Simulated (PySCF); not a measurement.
# Zr: excitation energies in aug-cc-pVTZ-PP with ECP28

Each state of zirconium is computed at each level; their differences give the excitation energy. How far do the methods differ?

The numbers are computed with PySCF 2.14.0 (unrestricted determinants in a Gaussian basis, no spin-orbit coupling in the energies), except any that are marked as measured or tabulated.

**1. The system**

* Element: zirconium (Z = 40)
* Basis: aug-cc-pVTZ-PP with ECP28MDF
* Hamiltonian: scalar relativity through the core potential
* State 1: Zr: [Kr] 4d4, high-spin 5D determinant (an excited configuration)
* State 2: Zr: [Kr] 4d1 5s2 5p1, one real determinant (an excited configuration)
* State 3: Zr: [Kr] 4d2 5s1 6s1, high-spin 5F determinant (an excited configuration)
* Needed too, but not shown: Zr [Kr] 4d2 5s2 (3F)
* Methods: UHF, LDA, PBE, PBE0, r2SCAN, r2SCANh, wB97X, B3LYP, wB97M-V, MP2
* Core shells frozen in the correlated runs: valence: 4s2 4p6 (for Zr)

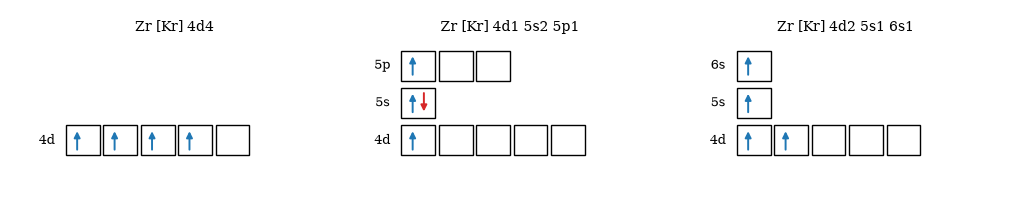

The shells outside the core, filled by Hund's rule for the drawing.

The runs were made by one driver on top of PySCF. The scripts below sum up each run's settings (the driver also hands on starting orbitals that pick excited configurations, and frozen orbitals as a list rather than a count), and the logs come from the driver's own runs. The driver starts from symmetry-adapted Hartree-Fock orbitals, holds the occupation by maximum overlap and uses a logarithmic radial grid for functionals, so a plain start would take other cycles.

The integrals over 88 functions and the set-up took 1.1 s of CPU time.

**2. Zr [Kr] 4d4**

Level: UHF.

input.py

```python
from pyscf import gto, scf, dft, mp, cc
import basis_set_exchange as bse
txt = bse.get_basis("aug-cc-pVTZ-PP", elements=["Zr"], fmt="nwchem", header=False)
cut = txt.index("\nECP")
mol = gto.M(atom="Zr 0 0 0", charge=0, spin=4, symmetry="D2h",
            basis=gto.basis.parse(txt[:cut]),
            ecp={"Zr": gto.basis.parse_ecp(txt[cut:])})
mf = scf.UHF(mol)
mf.irrep_nelec = {'Ag': (2, 1), 'B1g': (1, 0), 'B2g': (1, 0), 'B3g': (1, 0), 'B1u': (1, 1), 'B2u': (1, 1), 'B3u': (1, 1)}
mf.kernel()
```

The program printed:

```text
damping factor = 0
level_shift factor = 0
DIIS = <class 'pyscf.scf.diis.CDIIS'>
diis_start_cycle = 1
diis_space = 10
diis_damp = 0
SCF conv_tol = 1e-09
SCF conv_tol_grad = None
number electrons alpha = 8  beta = 4
cycle= 1 E= -46.2140868648977  delta_E= -0.00268  |g|= 0.0162  |ddm|= 0.0377
cycle= 2 E= -46.2142309850498  delta_E= -0.000144  |g|= 0.00452  |ddm|= 0.0122
cycle= 3 E= -46.2143068976736  delta_E= -7.59e-05  |g|= 0.00321  |ddm|= 0.0166
cycle= 4 E= -46.2143187491558  delta_E= -1.19e-05  |g|= 0.00337  |ddm|= 0.00223
cycle= 5 E= -46.2141994887543  delta_E= 0.000119  |g|= 0.000532  |ddm|= 0.0399
cycle= 6 E= -46.2141989305979  delta_E= 5.58e-07  |g|= 0.000202  |ddm|= 0.00463
cycle= 7 E= -46.2141991353177  delta_E= -2.05e-07  |g|= 4.22e-05  |ddm|= 0.00145
cycle= 8 E= -46.2141991426682  delta_E= -7.35e-09  |g|= 1.46e-05  |ddm|= 0.000254
cycle= 9 E= -46.2141991437371  delta_E= -1.07e-09  |g|= 6.97e-06  |ddm|= 0.000101
cycle= 10 E= -46.2141991440272  delta_E= -2.9e-10  |g|= 1.55e-06  |ddm|= 6.63e-05
converged SCF energy = -46.2141991440272  <S^2> = 6.005541  2S+1 = 5.0022159
```

CPU time 1.9 s on a shared host, the integrals not counted.

Orbital energies by shell (radii are means over both spins):

```
shell  electrons  mean orbital energy (eV)  spread (eV)  rms radius (bohr)
 4s α          1                   -64.775            0               1.32
 4s β          1                   -61.828            0               1.32
 4p α          3                   -38.646        0.510               1.50
 4p β          3                   -34.253        0.870               1.50
 4d α          4                    -4.769        1.011               2.96
```

⟨S²⟩ = 6.006, ⟨L²⟩ = 6.04.

Energies and moments cover only the electrons outside the core potential.

Level: LDA.

input.py differs from the last one in:

```diff
@@ -7,3 +7,3 @@
             ecp={"Zr": gto.basis.parse_ecp(txt[cut:])})
-mf = scf.UHF(mol)
+mf = dft.UKS(mol, xc="LDA,VWN")
 mf.irrep_nelec = {'Ag': (2, 1), 'B1g': (1, 0), 'B2g': (1, 0), 'B3g': (1, 0), 'B1u': (1, 1), 'B2u': (1, 1), 'B3u': (1, 1)}
```

The program printed:

```text
damping factor = 0
level_shift factor = 0
DIIS = <class 'pyscf.scf.diis.CDIIS'>
diis_start_cycle = 1
diis_space = 10
diis_damp = 0
SCF conv_tol = 1e-09
SCF conv_tol_grad = None
number electrons alpha = 8  beta = 4
XC functionals = LDA,VWN
    P. A. M. Dirac.,  Math. Proc. Cambridge Philos. Soc. 26, 376 (1930)
    F. Bloch.,  Z. Phys. 57, 545 (1929)
    S. H. Vosko, L. Wilk, and M. Nusair.,  Can. J. Phys. 58, 1200 (1980)
cycle= 1 E= -46.5405697439988  delta_E= -9.71e-05  |g|= 0.0715  |ddm|= 0.269
cycle= 2 E= -46.5319664983073  delta_E= 0.0086  |g|= 0.136  |ddm|= 0.304
cycle= 3 E= -46.5448531013448  delta_E= -0.0129  |g|= 0.00949  |ddm|= 0.201
cycle= 4 E= -46.5449508627323  delta_E= -9.78e-05  |g|= 0.000928  |ddm|= 0.0215
cycle= 5 E= -46.5449515297431  delta_E= -6.67e-07  |g|= 3.26e-05  |ddm|= 0.0016
cycle= 6 E= -46.5449515304949  delta_E= -7.52e-10  |g|= 5.77e-06  |ddm|= 7.69e-05
converged SCF energy = -46.5449515304949  <S^2> = 6.00036  2S+1 = 5.000144
```

It used 0.82 s of CPU time after the integrals (shared host).

Level: PBE.

input.py differs from the last one in:

```diff
@@ -7,3 +7,3 @@
             ecp={"Zr": gto.basis.parse_ecp(txt[cut:])})
-mf = dft.UKS(mol, xc="LDA,VWN")
+mf = dft.UKS(mol, xc="PBE")
 mf.irrep_nelec = {'Ag': (2, 1), 'B1g': (1, 0), 'B2g': (1, 0), 'B3g': (1, 0), 'B1u': (1, 1), 'B2u': (1, 1), 'B3u': (1, 1)}
```

The program printed:

```text
damping factor = 0
level_shift factor = 0
DIIS = <class 'pyscf.scf.diis.CDIIS'>
diis_start_cycle = 1
diis_space = 10
diis_damp = 0
SCF conv_tol = 1e-09
SCF conv_tol_grad = None
number electrons alpha = 8  beta = 4
XC functionals = PBE
    J. P. Perdew, K. Burke, and M. Ernzerhof.,  Phys. Rev. Lett. 77, 3865 (1996)
    J. P. Perdew, K. Burke, and M. Ernzerhof.,  Phys. Rev. Lett. 78, 1396 (1997)
    J. P. Perdew, K. Burke, and M. Ernzerhof.,  Phys. Rev. Lett. 77, 3865 (1996)
    J. P. Perdew, K. Burke, and M. Ernzerhof.,  Phys. Rev. Lett. 78, 1396 (1997)
cycle= 1 E= -46.682518548262  delta_E= -0.00314  |g|= 0.031  |ddm|= 0.324
cycle= 2 E= -46.6802445694897  delta_E= 0.00227  |g|= 0.0665  |ddm|= 0.165
cycle= 3 E= -46.6835925556174  delta_E= -0.00335  |g|= 0.00772  |ddm|= 0.0951
cycle= 4 E= -46.6836576090093  delta_E= -6.51e-05  |g|= 0.000469  |ddm|= 0.0184
cycle= 5 E= -46.6836578033846  delta_E= -1.94e-07  |g|= 9.95e-05  |ddm|= 0.00145
cycle= 6 E= -46.6836578128527  delta_E= -9.47e-09  |g|= 4.63e-06  |ddm|= 0.000187
cycle= 7 E= -46.6836578128752  delta_E= -2.26e-11  |g|= 3.75e-07  |ddm|= 1.11e-05
converged SCF energy = -46.6836578128752  <S^2> = 6.0008552  2S+1 = 5.0003421
```

It used 1.4 s of CPU time after the integrals (shared host).

Level: PBE0.

input.py differs from the last one in:

```diff
@@ -7,3 +7,3 @@
             ecp={"Zr": gto.basis.parse_ecp(txt[cut:])})
-mf = dft.UKS(mol, xc="PBE")
+mf = dft.UKS(mol, xc="PBE0")
 mf.irrep_nelec = {'Ag': (2, 1), 'B1g': (1, 0), 'B2g': (1, 0), 'B3g': (1, 0), 'B1u': (1, 1), 'B2u': (1, 1), 'B3u': (1, 1)}
```

The program printed:

```text
damping factor = 0
level_shift factor = 0
DIIS = <class 'pyscf.scf.diis.CDIIS'>
diis_start_cycle = 1
diis_space = 10
diis_damp = 0
SCF conv_tol = 1e-09
SCF conv_tol_grad = None
number electrons alpha = 8  beta = 4
XC functionals = PBE0
    C. Adamo and V. Barone.,  J. Chem. Phys. 110, 6158 (1999)
    M. Ernzerhof and G. E. Scuseria.,  J. Chem. Phys. 110, 5029 (1999)
cycle= 1 E= -46.6659869569472  delta_E= -0.00265  |g|= 0.00929  |ddm|= 0.164
cycle= 2 E= -46.6671685680893  delta_E= -0.00118  |g|= 0.012  |ddm|= 0.172
cycle= 3 E= -46.6672685670226  delta_E= -0.0001  |g|= 0.0127  |ddm|= 0.279
cycle= 4 E= -46.6659839172395  delta_E= 0.00128  |g|= 0.00395  |ddm|= 0.138
cycle= 5 E= -46.6660186254941  delta_E= -3.47e-05  |g|= 0.00241  |ddm|= 0.0162
cycle= 6 E= -46.66599373971  delta_E= 2.49e-05  |g|= 0.000414  |ddm|= 0.0167
cycle= 7 E= -46.6659924914737  delta_E= 1.25e-06  |g|= 4.73e-05  |ddm|= 0.00505
cycle= 8 E= -46.6659924798047  delta_E= 1.17e-08  |g|= 5.65e-06  |ddm|= 0.000524
cycle= 9 E= -46.6659924797966  delta_E= 8.06e-12  |g|= 2.55e-06  |ddm|= 2.31e-05
converged SCF energy = -46.6659924797966  <S^2> = 6.0014833  2S+1 = 5.0005933
```

It used 2.3 s of CPU time after the integrals (shared host).

Level: r2SCAN.

input.py differs from the last one in:

```diff
@@ -7,3 +7,3 @@
             ecp={"Zr": gto.basis.parse_ecp(txt[cut:])})
-mf = dft.UKS(mol, xc="PBE0")
+mf = dft.UKS(mol, xc="R2SCAN")
 mf.irrep_nelec = {'Ag': (2, 1), 'B1g': (1, 0), 'B2g': (1, 0), 'B3g': (1, 0), 'B1u': (1, 1), 'B2u': (1, 1), 'B3u': (1, 1)}
```

The program printed:

```text
damping factor = 0
level_shift factor = 0
DIIS = <class 'pyscf.scf.diis.CDIIS'>
diis_start_cycle = 1
diis_space = 10
diis_damp = 0
SCF conv_tol = 1e-09
SCF conv_tol_grad = None
number electrons alpha = 8  beta = 4
XC functionals = R2SCAN
    J. W. Furness, A. D. Kaplan, J. Ning, J. P. Perdew, and J. Sun.,  J. Phys. Chem. Lett. 11, 8208-8215 (2020)
    J. W. Furness, A. D. Kaplan, J. Ning, J. P. Perdew, and J. Sun.,  J. Phys. Chem. Lett. 11, 9248-9248 (2020)
    J. W. Furness, A. D. Kaplan, J. Ning, J. P. Perdew, and J. Sun.,  J. Phys. Chem. Lett. 11, 8208-8215 (2020)
    J. W. Furness, A. D. Kaplan, J. Ning, J. P. Perdew, and J. Sun.,  J. Phys. Chem. Lett. 11, 9248-9248 (2020)
cycle= 1 E= -46.6911911045006  delta_E= -0.00324  |g|= 0.0117  |ddm|=  0.2
cycle= 2 E= -46.6912521675668  delta_E= -6.11e-05  |g|= 0.00595  |ddm|= 0.0784
cycle= 3 E= -46.6912518946449  delta_E= 2.73e-07  |g|= 0.00656  |ddm|= 0.0191
cycle= 4 E= -46.6912814317973  delta_E= -2.95e-05  |g|= 0.000239  |ddm|= 0.0123
cycle= 5 E= -46.6912814615372  delta_E= -2.97e-08  |g|= 3.55e-05  |ddm|= 0.00156
cycle= 6 E= -46.6912814612744  delta_E= 2.63e-10  |g|= 1.18e-05  |ddm|= 0.000174
converged SCF energy = -46.6912814612744  <S^2> = 6.0020451  2S+1 = 5.000818
```

It used 2.9 s of CPU time after the integrals (shared host).

Level: r2SCANh.

input.py differs from the last one in:

```diff
@@ -7,3 +7,3 @@
             ecp={"Zr": gto.basis.parse_ecp(txt[cut:])})
-mf = dft.UKS(mol, xc="R2SCAN")
+mf = dft.UKS(mol, xc="HYB_MGGA_XC_R2SCANH")
 mf.irrep_nelec = {'Ag': (2, 1), 'B1g': (1, 0), 'B2g': (1, 0), 'B3g': (1, 0), 'B1u': (1, 1), 'B2u': (1, 1), 'B3u': (1, 1)}
```

The program printed:

```text
damping factor = 0
level_shift factor = 0
DIIS = <class 'pyscf.scf.diis.CDIIS'>
diis_start_cycle = 1
diis_space = 10
diis_damp = 0
SCF conv_tol = 1e-09
SCF conv_tol_grad = None
number electrons alpha = 8  beta = 4
XC functionals = HYB_MGGA_XC_R2SCANH
    M. Bursch, H. Neugebauer, S. Ehlert, and S. Grimme.,  J. Chem. Phys. 156, 134105 (2022)
cycle= 1 E= -46.6800652677518  delta_E= -0.00285  |g|= 0.0123  |ddm|= 0.175
cycle= 2 E= -46.6801188687073  delta_E= -5.36e-05  |g|= 0.00531  |ddm|= 0.0755
cycle= 3 E= -46.6801252522069  delta_E= -6.38e-06  |g|= 0.0034  |ddm|= 0.0189
cycle= 4 E= -46.6801325573175  delta_E= -7.31e-06  |g|= 0.00058  |ddm|= 0.00708
cycle= 5 E= -46.6801328038845  delta_E= -2.47e-07  |g|= 6.2e-05  |ddm|= 0.00138
cycle= 6 E= -46.680132800732  delta_E= 3.15e-09  |g|= 2.01e-05  |ddm|= 0.000493
cycle= 7 E= -46.6801327990904  delta_E= 1.64e-09  |g|= 5.16e-06  |ddm|= 0.000179
cycle= 8 E= -46.6801327990825  delta_E= 7.89e-12  |g|= 4.84e-07  |ddm|= 2.18e-05
converged SCF energy = -46.6801327990825  <S^2> = 6.0022242  2S+1 = 5.0008896
```

CPU time 3.8 s on a shared host, the integrals not counted.

Level: wB97X.

input.py differs from the last one in:

```diff
@@ -7,3 +7,3 @@
             ecp={"Zr": gto.basis.parse_ecp(txt[cut:])})
-mf = dft.UKS(mol, xc="HYB_MGGA_XC_R2SCANH")
+mf = dft.UKS(mol, xc="WB97X")
 mf.irrep_nelec = {'Ag': (2, 1), 'B1g': (1, 0), 'B2g': (1, 0), 'B3g': (1, 0), 'B1u': (1, 1), 'B2u': (1, 1), 'B3u': (1, 1)}
```

The program printed:

```text
damping factor = 0
level_shift factor = 0
DIIS = <class 'pyscf.scf.diis.CDIIS'>
diis_start_cycle = 1
diis_space = 10
diis_damp = 0
SCF conv_tol = 1e-09
SCF conv_tol_grad = None
number electrons alpha = 8  beta = 4
XC functionals = WB97X
    J.-D. Chai and M. Head-Gordon.,  J. Chem. Phys. 128, 084106 (2008)
cycle= 1 E= -46.6294218696736  delta_E= -0.00302  |g|= 0.0224  |ddm|= 0.231
cycle= 2 E= -46.6296894287118  delta_E= -0.000268  |g|= 0.0134  |ddm|= 0.0779
cycle= 3 E= -46.6298018333795  delta_E= -0.000112  |g|= 0.00325  |ddm|= 0.0437
cycle= 4 E= -46.6299200791198  delta_E= -0.000118  |g|= 0.00373  |ddm|= 0.0226
cycle= 5 E= -46.6297927833845  delta_E= 0.000127  |g|= 0.00205  |ddm|= 0.026
cycle= 6 E= -46.6297472989002  delta_E= 4.55e-05  |g|= 0.000297  |ddm|= 0.0285
cycle= 7 E= -46.6297477021529  delta_E= -4.03e-07  |g|= 0.000126  |ddm|= 0.00216
cycle= 8 E= -46.6297477474715  delta_E= -4.53e-08  |g|= 3.64e-05  |ddm|= 0.000649
cycle= 9 E= -46.6297477505158  delta_E= -3.04e-09  |g|= 5.3e-06  |ddm|= 0.000204
cycle= 10 E= -46.6297477506341  delta_E= -1.18e-10  |g|= 2.38e-06  |ddm|= 5.73e-05
converged SCF energy = -46.6297477506341  <S^2> = 6.0014875  2S+1 = 5.000595
```

CPU time 4.3 s on a shared host, the integrals not counted.

Level: B3LYP.

input.py differs from the last one in:

```diff
@@ -7,3 +7,3 @@
             ecp={"Zr": gto.basis.parse_ecp(txt[cut:])})
-mf = dft.UKS(mol, xc="WB97X")
+mf = dft.UKS(mol, xc="B3LYP")
 mf.irrep_nelec = {'Ag': (2, 1), 'B1g': (1, 0), 'B2g': (1, 0), 'B3g': (1, 0), 'B1u': (1, 1), 'B2u': (1, 1), 'B3u': (1, 1)}
```

The program printed:

```text
damping factor = 0
level_shift factor = 0
DIIS = <class 'pyscf.scf.diis.CDIIS'>
diis_start_cycle = 1
diis_space = 10
diis_damp = 0
SCF conv_tol = 1e-09
SCF conv_tol_grad = None
number electrons alpha = 8  beta = 4
XC functionals = B3LYP
    P. J. Stephens, F. J. Devlin, C. F. Chabalowski, and M. J. Frisch.,  J. Phys. Chem. 98, 11623 (1994)
cycle= 1 E= -46.6856179710485  delta_E= -0.004  |g|= 0.0129  |ddm|= 0.374
cycle= 2 E= -46.6858723720278  delta_E= -0.000254  |g|= 0.0148  |ddm|= 0.13
cycle= 3 E= -46.6856931046123  delta_E= 0.000179  |g|= 0.0028  |ddm|= 0.0931
cycle= 4 E= -46.6856848690619  delta_E= 8.24e-06  |g|= 0.00154  |ddm|= 0.0325
cycle= 5 E= -46.6856789168365  delta_E= 5.95e-06  |g|= 0.000822  |ddm|= 0.0223
cycle= 6 E= -46.685674306543  delta_E= 4.61e-06  |g|= 3.72e-05  |ddm|= 0.00901
cycle= 7 E= -46.6856743024333  delta_E= 4.11e-09  |g|= 7.58e-06  |ddm|= 0.000419
cycle= 8 E= -46.685674302147  delta_E= 2.86e-10  |g|= 1.21e-06  |ddm|= 7.72e-05
converged SCF energy = -46.685674302147  <S^2> = 6.0006784  2S+1 = 5.0002713
```

It used 2.3 s of CPU time after the integrals (shared host).

Level: wB97M-V.

input.py differs from the last one in:

```diff
@@ -7,3 +7,3 @@
             ecp={"Zr": gto.basis.parse_ecp(txt[cut:])})
-mf = dft.UKS(mol, xc="B3LYP")
+mf = dft.UKS(mol, xc="WB97M_V")
 mf.irrep_nelec = {'Ag': (2, 1), 'B1g': (1, 0), 'B2g': (1, 0), 'B3g': (1, 0), 'B1u': (1, 1), 'B2u': (1, 1), 'B3u': (1, 1)}
```

The program printed:

```text
damping factor = 0
level_shift factor = 0
DIIS = <class 'pyscf.scf.diis.CDIIS'>
diis_start_cycle = 1
diis_space = 10
diis_damp = 0
SCF conv_tol = 1e-09
SCF conv_tol_grad = None
number electrons alpha = 8  beta = 4
XC functionals = WB97M_V
    N. Mardirossian and M. Head-Gordon.,  J. Chem. Phys. 144, 214110 (2016)
NLC functional = WB97M_V
cycle= 1 E= -46.5857623393184  delta_E= -0.00268  |g|= 0.0121  |ddm|= 0.367
cycle= 2 E= -46.5858880852634  delta_E= -0.000126  |g|= 0.0057  |ddm|= 0.05
cycle= 3 E= -46.5859246696795  delta_E= -3.66e-05  |g|= 0.00265  |ddm|= 0.0169
cycle= 4 E= -46.5859748504544  delta_E= -5.02e-05  |g|= 0.0025  |ddm|= 0.015
cycle= 5 E= -46.5859351616032  delta_E= 3.97e-05  |g|= 0.00182  |ddm|= 0.0106
cycle= 6 E= -46.5858948017804  delta_E= 4.04e-05  |g|= 0.000279  |ddm|= 0.0257
cycle= 7 E= -46.5858951417443  delta_E= -3.4e-07  |g|= 7.3e-05  |ddm|= 0.0025
cycle= 8 E= -46.5858951538383  delta_E= -1.21e-08  |g|= 2.25e-05  |ddm|= 0.000712
cycle= 9 E= -46.5858951539705  delta_E= -1.32e-10  |g|= 3.6e-06  |ddm|= 0.000183
converged SCF energy = -46.5858951539705  <S^2> = 6.0016661  2S+1 = 5.0006664
```

CPU time 5.1 s on a shared host, the integrals not counted.

**3. Zr [Kr] 4d4, continued**

Level: MP2 (valence).

Edit input.py of step 2 so:

```diff
@@ -7,4 +7,5 @@
             ecp={"Zr": gto.basis.parse_ecp(txt[cut:])})
-mf = dft.UKS(mol, xc="WB97M_V")
+mf = scf.UHF(mol)
 mf.irrep_nelec = {'Ag': (2, 1), 'B1g': (1, 0), 'B2g': (1, 0), 'B3g': (1, 0), 'B1u': (1, 1), 'B2u': (1, 1), 'B3u': (1, 1)}
 mf.kernel()
+mp.UMP2(mf, frozen=4).kernel()
```

This step left no log, only its results.

It used 0.12 s of CPU time after the integrals (shared host).

With 4 electrons correlated, the MP2 correlation energy is -0.03841 hartree (-0.03841 same spin, 0.00000 opposite spin); the SCS form gives -0.01280. Largest pairs of shells: 4d-4d -0.0384.

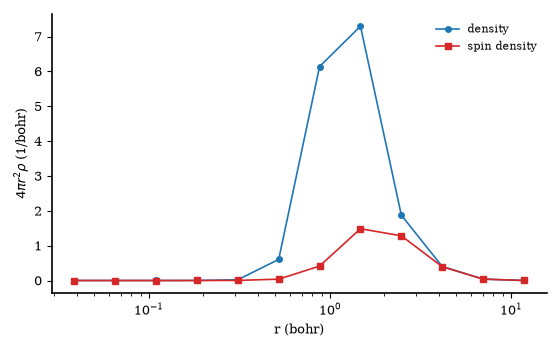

Radial density 4πr²ρ of Zr at UHF, the electrons outside the core potential, at 12 stored radii joined by straight lines.

[end of part 1 of 3]
